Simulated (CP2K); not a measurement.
**C3H9B2 (SMILES BCB[CH]C) at MNDO**

Aim: the vertical ionisation energy of C3H9B2 at MNDO, from 2 runs. 

The results are computed with CP2K 2026.2.

3 further runs of the same task are left out: 1 that didn't finish, 2 set aside as unsound or not needed.

### Step 1. The system as given

C3H9B2 has 14 atoms, charge 0, and is taken as a doublet. As SMILES, `BCB[CH]C`. The coordinates come from a GFN2-xTB relaxation. This is one conformer, not always the lowest.

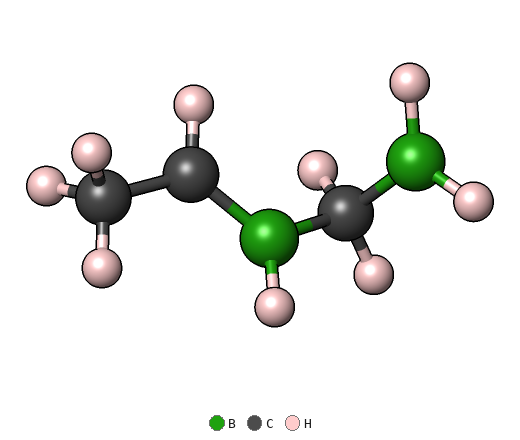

The structure, seen from a chosen angle (boron green, carbon dark grey, hydrogen pink).

### Step 2. A single-point energy at MNDO

Input file molecule.inp:

```
&GLOBAL
  PROJECT_NAME molecule
  RUN_TYPE ENERGY
  PRINT_LEVEL MEDIUM
&END GLOBAL
&FORCE_EVAL
  METHOD QS
  &DFT
    MULTIPLICITY 2
    UKS T
    &QS
      METHOD MNDO
      EPS_DEFAULT 1.0E-10
      &SE
        &COULOMB
          CUTOFF [angstrom] 50
          RC_RANGE [angstrom] 0
        &END COULOMB
        &EXCHANGE
          CUTOFF [angstrom] 50
          RC_RANGE [angstrom] 0
        &END EXCHANGE
      &END SE
    &END QS
    &POISSON
      PERIODIC NONE
      POISSON_SOLVER ANALYTIC
    &END POISSON
    &SCF
      SCF_GUESS ATOMIC
      EPS_SCF 1.0E-06
      MAX_SCF 150
      &DIAGONALIZATION
        ALGORITHM STANDARD
      &END DIAGONALIZATION
      &MIXING
        METHOD DIRECT_P_MIXING
        ALPHA 0.4
      &END MIXING
    &END SCF
    &PRINT
      &MOMENTS
        PERIODIC F
        REFERENCE COM
        MAX_MOMENT 1
      &END MOMENTS
      &MO ON
        ENERGIES T
        OCCUPATION_NUMBERS T
        NDIGITS 6
        &EACH
          QS_SCF 0
        &END EACH
        ADD_LAST NUMERIC
      &END MO
      &HIRSHFELD OFF
      &END HIRSHFELD
    &END PRINT
  &END DFT
  &SUBSYS
    &CELL
      ABC 14.2 15.3 13.1
      PERIODIC NONE
    &END CELL
    &COORD
      UNIT bohr
      B     -2.3630080     3.1231882     2.2214675
      C     -2.0365200     2.4472709    -0.6282583
      B      0.5805995     0.9411403    -0.5642722
      C      0.5514599    -1.8791437    -0.2552075
      C      2.6620383    -3.6155185    -0.8549499
      H     -1.5019354     4.9941115     3.0295900
      H     -3.4215192     1.7363748     3.5843758
      H     -3.5520048     1.2488444    -1.3319546
      H     -1.8695627     4.1116094    -1.8223196
      H      2.4888449     2.0483686    -0.7962172
      H     -1.1272216    -2.8515589     0.4100706
      H      4.3125062    -2.5987514    -1.5388985
      H      3.1875711    -4.7025646     0.8240718
      H      2.0887332    -5.0033901    -2.2774790
    &END COORD
    &TOPOLOGY
      &CENTER_COORDINATES
      &END CENTER_COORDINATES
    &END TOPOLOGY
  &END SUBSYS
&END FORCE_EVAL
```

On the command line:

```sh
$ OMP_NUM_THREADS=1 cp2k.psmp molecule.inp > molecule.out
```

Output:

```text
CP2K| version string:                                       CP2K version 2026.2
[...]
 GLOBAL| Method name                                                        CP2K
[...]
 GLOBAL| Run type                                                         ENERGY
[...]
                             - Atoms:                                         14
[...]
                             - Spherical basis functions:                     29
[...]
 Number of electrons:                                                         14
[...]
     1 P_Mix/Diag. 0.40E+00    0.0     0.34894983       -14.9269104000 -1.49E+01
[...]
    16 DIIS/Diag.  0.26E-06    0.0     0.00000084       -23.9495063925 -2.23E-11
  *** SCF run converged in    16 steps ***
  Core-core repulsion energy [eV]:                           1771.54453117776143
  Core Hamiltonian energy [eV]:                              -948.10018647025902
  Two-electron integral energy [eV]:                        -2950.28711265547054
  Electronic energy [eV]:                                   -2423.24374279799440
  Total energy [eV]:                                         -651.69921162023309
  Atomic reference energy [eV]:                               651.62489993778149
  Heat of formation [kcal/mol]:                                -1.71366824341596
[...]
 SE_DIPOLE| Moment [Debye]          0.00952344       0.93338407       0.45142925
 SE_DIPOLE| Derivative [a.u.]       0.00000000       0.00000000       0.00000000
 ENERGY| Total FORCE_EVAL ( QS ) energy [hartree]            -23.949506392458353
[...]
```

Wall time 1.1 s (1 thread of Intel Xeon Platinum 8375C at 2.90GHz (Ice Lake), shared host); peak memory 0.18 GiB.

### Step 3. The singlet cation at the same level

Input file run.inp:

```
&GLOBAL
    PROJECT run
    RUN_TYPE ENERGY
    PRINT_LEVEL MEDIUM
&END GLOBAL

&FORCE_EVAL
    METHOD QUICKSTEP
    &DFT
        CHARGE 1
        MULTIPLICITY 1
        &QS
            METHOD MNDO
            EPS_DEFAULT 1.0E-10
            &SE
                &COULOMB
                    CUTOFF [angstrom] 50
                    RC_RANGE [angstrom] 0
                &END COULOMB
                &EXCHANGE
                    CUTOFF [angstrom] 50
                    RC_RANGE [angstrom] 0
                &END EXCHANGE
            &END SE
        &END QS
        &POISSON
            PERIODIC NONE
            POISSON_SOLVER ANALYTIC
        &END POISSON
        &SCF
            SCF_GUESS ATOMIC
            EPS_SCF 1.0E-06
            MAX_SCF 150
            ADDED_MOS 8
            &DIAGONALIZATION
                ALGORITHM STANDARD
            &END DIAGONALIZATION
            &MIXING
                METHOD DIRECT_P_MIXING
                ALPHA 0.4
            &END MIXING
        &END SCF
        &PRINT
            &MOMENTS
                PERIODIC F
                REFERENCE COM
                MAX_MOMENT 1
            &END MOMENTS
            &MO ON
                ENERGIES T
                OCCUPATION_NUMBERS T
                NDIGITS 6
                &EACH
                    QS_SCF 0
                &END EACH
                ADD_LAST NUMERIC
            &END MO
            &HIRSHFELD OFF
            &END HIRSHFELD
        &END PRINT
    &END DFT
    &SUBSYS
        &CELL
            ABC [angstrom] 14.2 15.3 13.1
            PERIODIC NONE
        &END CELL
        &COORD
            UNIT bohr
            B     -2.3630080     3.1231882     2.2214675
            C     -2.0365200     2.4472709    -0.6282583
            B      0.5805995     0.9411403    -0.5642722
            C      0.5514599    -1.8791437    -0.2552075
            C      2.6620383    -3.6155185    -0.8549499
            H     -1.5019354     4.9941115     3.0295900
            H     -3.4215192     1.7363748     3.5843758
            H     -3.5520048     1.2488444    -1.3319546
            H     -1.8695627     4.1116094    -1.8223196
            H      2.4888449     2.0483686    -0.7962172
            H     -1.1272216    -2.8515589     0.4100706
            H      4.3125062    -2.5987514    -1.5388985
            H      3.1875711    -4.7025646     0.8240718
            H      2.0887332    -5.0033901    -2.2774790
        &END COORD
        &TOPOLOGY
            &CENTER_COORDINATES
            &END CENTER_COORDINATES
        &END TOPOLOGY
    &END SUBSYS
&END FORCE_EVAL
```

On the command line:

```sh
$ OMP_NUM_THREADS=1 cp2k.psmp -i run.inp > run.out 2>&1
```

Output:

```text
CP2K| version string:                                       CP2K version 2026.2
[...]
 GLOBAL| Method name                                                        CP2K
[...]
 GLOBAL| Run type                                                         ENERGY
[...]
                             - Atoms:                                         14
[...]
                             - Spherical basis functions:                     29
[...]
 Number of electrons:                                                         26
[...]
     1 P_Mix/Diag. 0.40E+00    0.0     0.68366328       -14.5888189709 -1.46E+01
[...]
    16 DIIS/Diag.  0.29E-06    0.0     0.00000100       -23.6022393133 -1.56E-11
  *** SCF run converged in    16 steps ***
  Core-core repulsion energy [eV]:                           1771.54453117776143
  Core Hamiltonian energy [eV]:                              -926.13164084785399
  Two-electron integral energy [eV]:                        -2975.32496831915751
  Electronic energy [eV]:                                   -2413.79412500743274
  Total energy [eV]:                                         -642.24959382967131
  Atomic reference energy [eV]:                               651.62489993778149
  Heat of formation [kcal/mol]:                               216.19971207423288
[...]
 SE_DIPOLE| Moment [Debye]         -1.49692241       4.39655684       0.87802422
 SE_DIPOLE| Derivative [a.u.]       0.00000000       0.00000000       0.00000000
 ENERGY| Total FORCE_EVAL ( QS ) energy [hartree]            -23.602239313342679
[...]
```

Wall time 1 s (1 thread of Intel Xeon Platinum 8375C at 2.90GHz (Ice Lake), shared host); peak memory 0.18 GiB.

### Step 4. What came out

At MNDO:

| quantity | value |
| --- | --- |
| doublet C3H9B2: total energy | -23.94951 Eh |
| doublet C3H9B2: dipole moment | 1.04 D |
| doublet C3H9B2: HOMO energy (highest over α and β) | -9.99 eV |
| doublet C3H9B2: heat of formation | -1.7 kcal/mol |
| singlet cation: total energy | -23.60224 Eh |
| singlet cation: HOMO energy | -16.54 eV |
| singlet cation: LUMO energy | -8.84 eV |
| singlet cation: HOMO–LUMO gap | 7.70 eV |
| singlet cation: heat of formation | 216.2 kcal/mol |
| vertical ionisation energy (to the singlet cation) | 9.450 eV |

Removing an electron at fixed nuclei costs 9.45 eV (218 kcal/mol). Only the singlet of the ionised species was computed; a triplet could lie lower.
